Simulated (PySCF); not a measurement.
Run report: Zn²⁺, atomic calculation

- system: Zn²⁺, configuration 1s2 2s2 2p6 3s2 3p6 3d10, multiplicity 1.
- method: unrestricted HF, STO-3G, non-relativistic, point nucleus (PySCF)

## The input
```python
from pyscf import gto, scf, dft, mp, cc
import basis_set_exchange as bse
mol = gto.M(atom="Zn 0 0 0", charge=2, spin=0, symmetry="D2h",
            basis=gto.basis.parse(bse.get_basis("STO-3G", elements=["Zn"], fmt="nwchem", header=False)))
mf = scf.UHF(mol)
mf.irrep_nelec = {'Ag': (5, 5), 'B1g': (1, 1), 'B2g': (1, 1), 'B3g': (1, 1), 'B1u': (2, 2), 'B2u': (2, 2), 'B3u': (2, 2)}
mf.kernel()
```

The script is an equivalent of what the driver set up; the driver started from orbitals of its own, so the log can be shorter than this script's would be, and it computed the properties (radii, ⟨L²⟩, response) afterwards. It held the occupations shell by shell, which the script's counts by irreducible representation don't always enforce.

Launched within a batch (the task file carries these settings):
```bash
OMP_NUM_THREADS=1 python <driver script> TASK.json OUT
```

## The program's output (extracts)
```
damping factor = 0
level_shift factor = 0
DIIS = <class 'pyscf.scf.diis.CDIIS'>
diis_start_cycle = 1
diis_space = 10
diis_damp = 0
SCF conv_tol = 1e-09
SCF conv_tol_grad = None
number electrons alpha = 14  beta = 14
cycle= 1 E= -1755.88981989748  delta_E= -5.39e-11  |g|= 1.23e-06  |ddm|= 5.81e-06
converged SCF energy = -1755.88981989748  <S^2> = -1.7763568e-15  2S+1 = 1
```

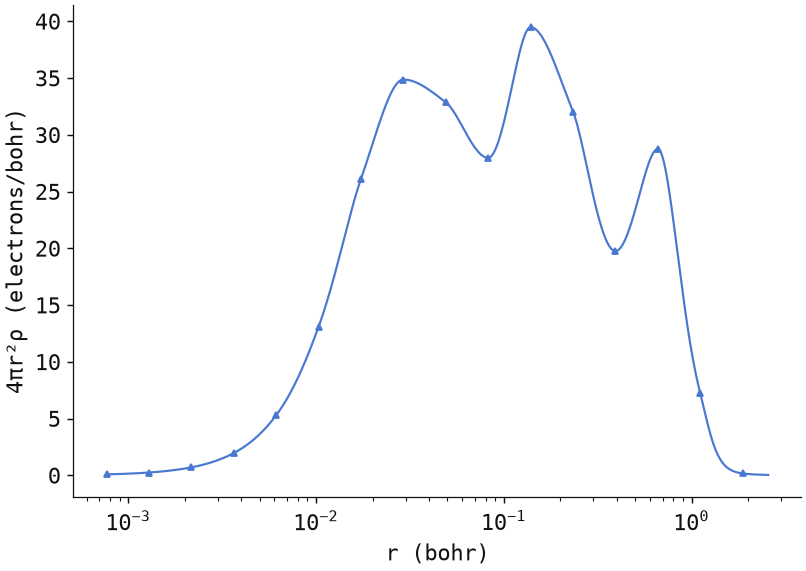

Spherically averaged radial density 4πr²ρ of the mean field; markers are the stored points, which are sparse, and the line is a monotone interpolation between them. The largest stored value is 39.5 electrons/bohr at r = 0.14 bohr. Root-mean-square radii of the shells: 1s 0.0597, 2p 0.223, 2s 0.244, 3s 0.762, 3d 0.764, 3p 0.806 bohr.

## Outcome

| quantity | value |
| --- | --- |
| outcome | converged |
| total energy | −1755.8898 hartree |
| kinetic energy | 1764.5711 hartree |
| −E/T (1 by the virial theorem at the basis-set limit) | 0.9951 |
| SCF iterations | 1 |
| hardware | 1 thread of Arm Neoverse V1, 23 GiB of memory available, shared host |

## What is odd here

One thing in this input was made odd on purpose: minimal basis. The program ran to the end. Its numbers are those of this setting; this run alone doesn't show how far the oddity moves them. The driver held the occupations shell by shell, and empty s levels lie below the filled 3d. The script shown fixes the counts by irreducible representation only, so by itself it can fall to another configuration.

The PySCF run behind this needed 0.04 s of wall time on one thread of Arm Neoverse V1. The machine was shared with other jobs, which can slow a run. Work shared with other runs, such as the integrals, isn't counted.
